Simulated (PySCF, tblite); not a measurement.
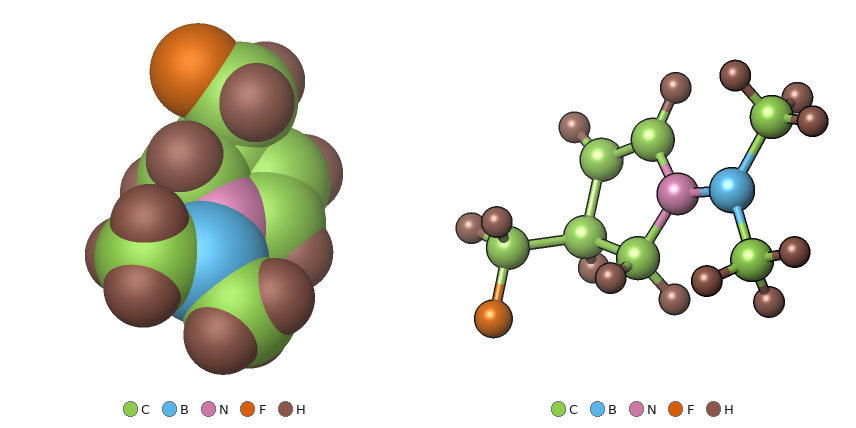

Both panels show the same species.

The geometry was computed by an optimisation with GFN2-xTB. A GFN2-xTB frequency run at this geometry shows a minimum.

Describe the molecule.

Formula C₇H₁₃BFN. Its SMILES string is `CB(C)N1C=C[C@H](CF)C1`. Independent rings (smallest set): 1 of 5 members. Among its groups: alkene, C–F bond. This geometry has C1 symmetry. Coordination: 5 C tetrahedral; 1 B trigonal planar; 1 N trigonal planar; 2 C trigonal planar.

The parts below concern this one geometry. Atoms keep their numbers from picture to picture.

**Shape**

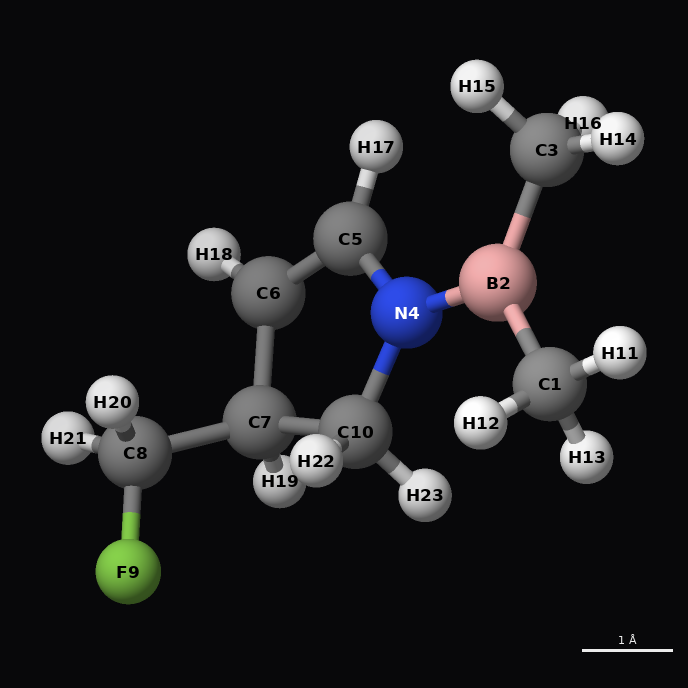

A GFN2-xTB frequency run at this geometry shows a minimum.

Give these bond angles: C1–B2–C3, B2–C3–H14, B2–C3–H16, N4–C5–H17, N4–C10–H23, C5–C6–H18, C6–C5–H17, C6–C7–C8, C7–C8–H20, C7–C10–H22, C7–C10–H23, F9–C8–H20.

```csv
angle,degrees
C1–B2–C3,121.9
B2–C3–H14,112.5
B2–C3–H16,111.6
N4–C5–H17,119.0
N4–C10–H23,109.9
C5–C6–H18,127.0
C6–C5–H17,127.3
C6–C7–C8,111.3
C7–C8–H20,111.3
C7–C10–H22,111.2
C7–C10–H23,111.7
F9–C8–H20,106.9
```

**Quadrupole coupling**

A GFN2-xTB frequency run at this geometry shows a minimum. Electric field gradients from the ground-state density, PBE0/pcSseg-1 (PySCF 2.14.0), non-relativistic apart from any core potentials.

Give the largest field-gradient component, the quadrupole coupling constant and the asymmetry for 11B at B2 (Q = 40.59 mb), 14N at N4 (Q = 20.44 mb), 2H at H11 (Q = 2.86 mb), 2H at H12 (Q = 2.86 mb), 2H at H13 (Q = 2.86 mb), 2H at H14 (Q = 2.86 mb).

```
atom  V_zz (a.u.)  e²qQ/h (MHz)     η
  B2        0.416          3.96  0.19
  N4       −0.607         −2.92  0.97
 H11        0.323         0.217  0.01
 H12        0.321         0.216  0.02
 H13        0.321         0.216  0.02
 H14        0.323         0.217  0.01
```

**Electronic properties**

A GFN2-xTB frequency run at this geometry shows a minimum. Method: PBE0/pcSseg-1, gas phase (PySCF 2.14.0).

Computed properties:

- dipole moment: 1.47 D
- HOMO energy (Kohn–Sham orbital): −6.19 eV
- LUMO energy (Kohn–Sham orbital): −0.08 eV
- HOMO–LUMO gap: 6.11 eV

**NMR shielding**

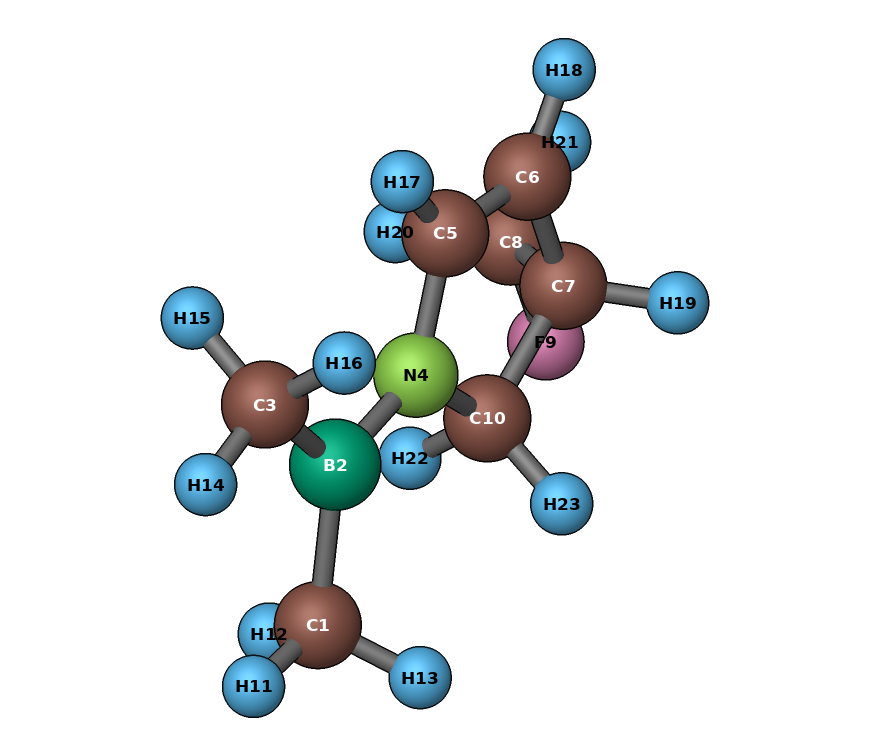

A GFN2-xTB frequency run at this geometry shows a minimum. Level of theory: GIAO PBE0/pcSseg-1 NMR shielding, non-relativistic, gas phase (PySCF 2.14.0). Principal shieldings σ11 ≤ σ22 ≤ σ33, span Ω = σ33 − σ11, skew κ = 3(σiso − σ22)/Ω.

Give the shielding tensors of the B atoms.

| atom | σ11 | σ22 | σ33 | σiso | Ω | κ |
| --- | --- | --- | --- | --- | --- | --- |
| B2 | 14.3 | 41.4 | 111.9 | 55.9 | 97.7 | 0.44 |

Shieldings and span in ppm.

The geometry is semi-empirical. Around B such bond lengths and angles can be off by a tenth of an ångström or more and by several degrees, and values that hang on the shape move with them.

Wall times with 23 atoms in the input: PBE0/pcSseg-1 NMR shielding in PySCF, 40 s, on one thread of Intel Xeon 6975P-C. The hosts were shared, so the times are rough.
